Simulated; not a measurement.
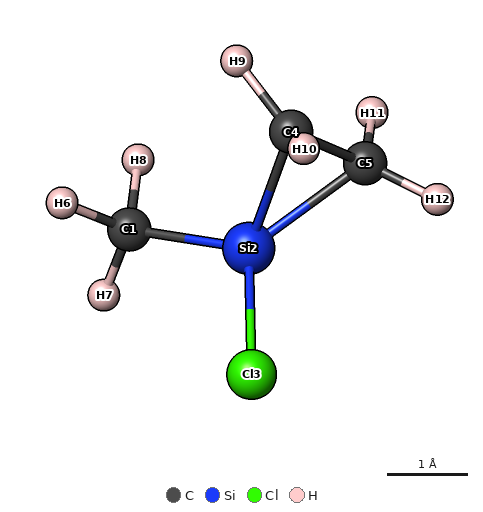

Starting structure of C₃H₇ClSi (coarse preliminary run). Style: ball-and-stick. Shown at a tilt.

The start comes from a force field.

Computed with an electronic-structure code, RKS PBE-D4/def2-SVP.

Input file:
```yaml
crystal:
  periodic: [false, false, false]
  atoms:
    - {symbol: C, position_ang: [-1.117700, -0.800600, 1.165100]}
    - {symbol: Si, position_ang: [0.372600, -0.545200, 0.231300]}
    - {symbol: Cl, position_ang: [2.068000, -0.915600, 1.212900]}
    - {symbol: C, position_ang: [0.586900, 1.213000, -0.508400]}
    - {symbol: C, position_ang: [0.506400, 0.059400, -1.483600]}
    - {symbol: H, position_ang: [-1.266800, -0.004800, 1.957200]}
    - {symbol: H, position_ang: [-1.204600, -1.743900, 1.619200]}
    - {symbol: H, position_ang: [-2.006600, -0.629200, 0.503000]}
    - {symbol: H, position_ang: [-0.378400, 1.813100, -0.344900]}
    - {symbol: H, position_ang: [1.450600, 1.699700, -0.263200]}
    - {symbol: H, position_ang: [-0.378300, -0.054900, -2.077000]}
    - {symbol: H, position_ang: [1.444800, -0.146200, -1.977700]}
basis:
  gaussian: {orbitals: def2-SVP}
hamiltonian: {xc: pbe, dispersion: d4}
relax: {f_tol: 0.03, max_steps: 200}
```

Command:
```bash
dft run in.yaml --threads 4 --pin off --events-out ev --progress --plain --max-ram 10444MiB
```

### What does the optimiser find from here?

The energy falls by 83.4 kJ/mol in 7 geometry steps. The largest force component goes from 5 to 0.0058 eV/Å. The atom that moves furthest after the best rigid fit is H6 (0.54 Å). By element the largest moves are H 0.54 Å, Si 0.31 Å, Cl 0.18 Å, C 0.11 Å. Some distances before and after: C1–Si2 1.777 → 1.870 Å, Si2–Cl3 1.994 → 2.085 Å, C4–H10 1.021 → 1.104 Å, Si2–C4 1.919 → 1.856 Å. Among the angles between lasting bonds that change: Cl3–Si2–C4 105.4° → 117.3°, Si2–C4–H9 109.3° → 120.2°, C5–C4–H10 124.3° → 115.8°. The run took 9.5 s on 4 threads of Arm Neoverse V2 (shared host).

The structure at the end:

```xyz
12

C    -1.1939   -0.8180    1.2378
Si    0.3853   -0.2783    0.3933
Cl    2.0786   -0.9888    1.3808
C     0.5528    1.3113   -0.5506
C     0.5206    0.0111   -1.4353
H    -1.2337   -0.4423    2.2796
H    -1.2709   -1.9233    1.2629
H    -2.0634   -0.4140    0.6812
H    -0.3090    1.9960   -0.6450
H     1.5133    1.8547   -0.5293
H    -0.3630   -0.1231   -2.0845
H     1.4602   -0.2404   -1.9572
```

The end point in the same view:

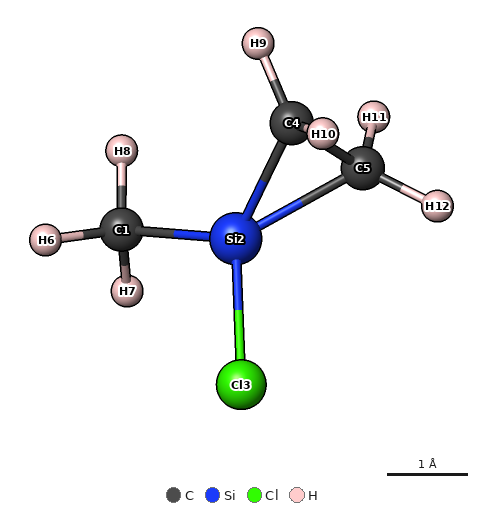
